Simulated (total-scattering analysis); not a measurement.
# S(Q) of amorphous Cu₃₇Zr₆₃

500 atoms of amorphous Cu₃₇Zr₆₃ at 300 K were simulated by classical molecular dynamics, Finnis-Sinclair Cu-Zr potential (Mendelev, file CuZr_mm.eam.fs of the LAMMPS distribution). The density is 6.87 g/cm³. All curves are averages over 8.0 ps. How it was made: 500 atoms placed at random at 6.52 g/cm³, melted at 2870 K for 8 ps, cooled at 100 K/ps. So fast a quench leaves no time for crystals.

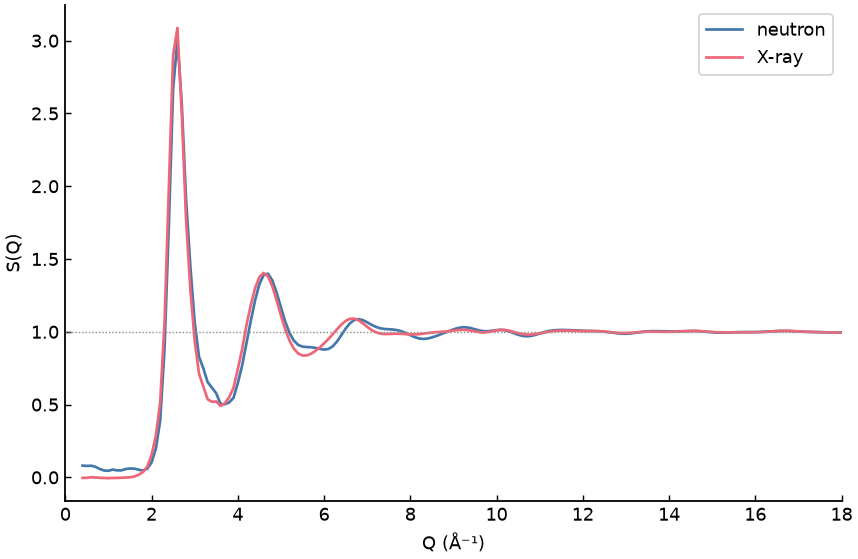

The X-ray curve is highest at Q = 2.57 Å⁻¹ (S ≈ 3.2), the neutron curve at 2.59 Å⁻¹ (S ≈ 3.0). The two differ because they weigh the pairs of atoms differently: Zr–Zr counts for 49 % with X-rays (at Q = 0, by the numbers of electrons) and 37 % with neutrons, Cu–Cu for 9 % and 15 %.

```
 pair  share for X-rays at Q = 0 (%)  share for neutrons (%)
Zr–Zr                           48.7                    37.0
Zr–Cu                           42.2                    47.7
Cu–Cu                            9.1                    15.3
```

Cost of the run (LAMMPS, dynamics of 24444 steps in all, Zr313Cu187, 500 atoms): 46 s of wall time on 1 thread of Arm Neoverse V1, shared host.
